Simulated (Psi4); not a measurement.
# CuSH (SMILES [SH][Cu]): B2PLYP/cc-pVTZ (density fitting for correlation)

Aim: the vertical singlet–triplet gap of CuSH at B2PLYP/cc-pVTZ (density fitting for correlation), from 2 runs. 

The calculation is run with Psi4 1.11.

1 further run of the same task is left out (set aside as unsound or not needed).

### 1 The system as given

CuSH has 3 atoms, charge 0, and is taken as a singlet. SMILES: `[SH][Cu]`. The shape is that of a PBE0-D4/def2-TZVP optimisation.

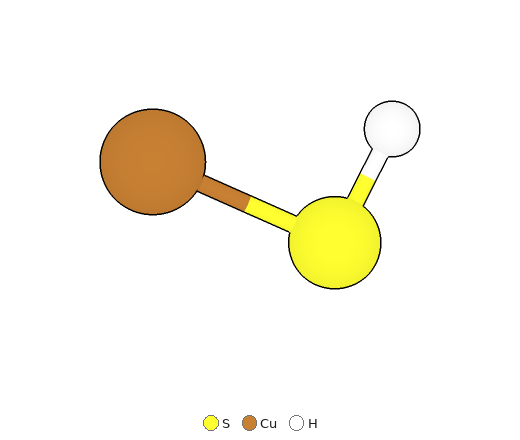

The structure, seen from a chosen angle (sulfur yellow, copper orange, hydrogen white).

### 2 A single-point energy at B2PLYP/cc-pVTZ (density fitting for correlation)

job.dat reads:

```
memory 1.6 GB

molecule {
  S     -0.511900     0.570500    -0.230300
  Cu     1.309500     0.076500     0.729600
  H     -0.808400    -0.711800    -0.512600
  symmetry c1
  no_reorient
  no_com
}

set {
  basis                cc-pVTZ
  reference            rks
  puream               true
  e_convergence        1e-09
  d_convergence        1e-08
  scf_type             pk
  dft_radial_points    99
  dft_spherical_points 590
  num_frozen_docc      10
}

e_tot, wfn = energy('b2plyp', return_wfn=True)
print_variables()
```

Started as:

```
$ psi4 -n 1 job.dat job.out
```

job.out:

```text
[...]
  Running in c1 symmetry.
[...]
  Nuclear repulsion =  128.208874366205379
[...]
  Multiplicity = 1
[...]
  Nalpha       = 23
  Nbeta        = 23
[...]
    Number of basis functions: 116
[...]
   @RKS iter   1: -2035.58648486644597    3.35796e-01   3.86806e-02 ADIIS/DIIS
[...]
   @RKS iter  15: -2038.76177730277186   -2.95586e-12   2.96676e-09 DIIS
[...]
    Orbital Energies [Eh]
    ---------------------
    Doubly Occupied:
       1A   -325.436881     2A    -90.127580     3A    -39.650131
       4A    -34.685128     5A    -34.684443     6A    -34.684257
       7A     -8.317666     8A     -6.164146     9A     -6.161975
      10A     -6.159388    11A     -4.613212    12A     -3.034376
      13A     -3.029858    14A     -3.028534    15A     -0.770243
      16A     -0.441346    17A     -0.399477    18A     -0.398613
      19A     -0.387744    20A     -0.387664    21A     -0.371498
      22A     -0.296354    23A     -0.265007
[...]
  @RKS Final Energy: -2038.76177730277186
   => Energetics <=
    Nuclear Repulsion Energy =            128.2088743662053787
    One-Electron Energy =               -3095.4594647772337339
    Two-Electron Energy =                 972.9447841109587216
    DFT Exchange-Correlation Energy =     -44.4559710027020287
    Empirical Dispersion Energy =           0.0000000000000000
    VV10 Nonlocal Energy =                  0.0000000000000000
    Total Energy =                      -2038.7617773027718613
[...]
 Multipole Moments:
 ------------------------------------------------------------------------------------
     Multipole            Electronic (a.u.)      Nuclear  (a.u.)        Total (a.u.)
 ------------------------------------------------------------------------------------
 L = 1.  Multiply by 2.5417464519 to convert [e a0] to [Debye]
 Dipole X            :        -53.2134914           54.7580270            1.5445357
 Dipole Y            :        -20.7491549           20.0966704           -0.6524845
 Dipole Z            :        -31.2592597           32.0516448            0.7923852
 Magnitude           :                                                    1.8545082
[...]
```

It took 1.8 min on 1 thread of Intel Xeon 6975P-C (Granite Rapids), shared host; peak memory 1.7 GiB.

### 3 The triplet at the same level

calc.dat reads:

```
memory 1.6 GB

molecule system {
  0 3
  S     -0.511900     0.570500    -0.230300
  Cu     1.309500     0.076500     0.729600
  H     -0.808400    -0.711800    -0.512600
  symmetry c1
  no_reorient
  no_com
}

set {
  basis                cc-pVTZ
  reference            uks
  puream               true
  e_convergence        1e-09
  d_convergence        1e-08
  scf_type             pk
  dft_radial_points    99
  dft_spherical_points 590
  num_frozen_docc      10
  maxiter              200
}

energy('b2plyp')
```

Started as:

```
$ psi4 calc.dat calc.out -n 1
```

calc.out:

```text
[...]
  Running in c1 symmetry.
[...]
  Nuclear repulsion =  128.208874366205379
[...]
  Multiplicity = 3
[...]
  Nalpha       = 24
  Nbeta        = 22
[...]
    Number of basis functions: 116
[...]
   @UKS iter   1: -2035.20090282833826    7.21378e-01   3.93683e-02 ADIIS/DIIS
[...]
   @UKS iter  24: -2038.69023956028627   -1.06866e-11   3.17378e-09 DIIS
[...]
   @S^2 Observed:                2.009550028E+00
[...]
    Orbital Energies [Eh]
    ---------------------
    Alpha Occupied:
       1A   -325.620767     2A    -90.167283     3A    -39.868051
       4A    -34.910700     5A    -34.909910     6A    -34.873898
       7A     -8.358849     8A     -6.204554     9A     -6.203177
      10A     -6.203115    11A     -4.837156    12A     -3.274706
      13A     -3.274243    14A     -3.204289    15A     -0.826995
      16A     -0.647042    17A     -0.603600    18A     -0.577287
      19A     -0.574286    20A     -0.566299    21A     -0.456206
      22A     -0.376126    23A     -0.323686    24A     -0.228100
    Alpha Virtual:
      25A      0.003288    26A      0.009972    27A      0.045310
[...]
  @UKS Final Energy: -2038.69023956028627
   => Energetics <=
    Nuclear Repulsion Energy =            128.2088743662053787
    One-Electron Energy =               -3089.6941165507141704
    Two-Electron Energy =                 967.1547835925379104
    DFT Exchange-Correlation Energy =     -44.3597809683151141
    Empirical Dispersion Energy =           0.0000000000000000
    VV10 Nonlocal Energy =                  0.0000000000000000
    Total Energy =                      -2038.6902395602860452
[...]
 Multipole Moments:
 ------------------------------------------------------------------------------------
     Multipole            Electronic (a.u.)      Nuclear  (a.u.)        Total (a.u.)
 ------------------------------------------------------------------------------------
 L = 1.  Multiply by 2.5417464519 to convert [e a0] to [Debye]
 Dipole X            :        -54.5255963           54.7580270            0.2324307
 Dipole Y            :        -20.4362084           20.0966704           -0.3395380
 Dipole Z            :        -31.9547250           32.0516448            0.0969199
 Magnitude           :                                                    0.4227334
[...]
```

Run time: 2 min. Hardware: 1 thread of Intel Xeon 6975P-C (Granite Rapids), shared host; peak memory 1.7 GiB.

### 4 What came out

At B2PLYP/cc-pVTZ (density fitting for correlation), 10 core orbitals frozen:

| quantity | value |
| --- | --- |
| singlet: total energy | -2039.11295 Eh |
| singlet: HOMO energy (SCF part's orbitals) | -7.21 eV |
| singlet: LUMO energy (SCF part's orbitals) | -1.60 eV |
| singlet: HOMO–LUMO gap (SCF part's orbitals) | 5.61 eV |
| triplet: total energy | -2039.00691 Eh |
| triplet: HOMO energy (SCF part's orbitals) (highest over α and β) | -6.21 eV |
| triplet: LUMO energy (SCF part's orbitals) (lowest over α and β) | -2.18 eV |
| triplet: ⟨S²⟩ | 2.010 |
| vertical energy of the triplet above the singlet | 2.885 eV |

In words: At this shape the triplet lies 2.89 eV (278 kJ/mol) above the singlet.
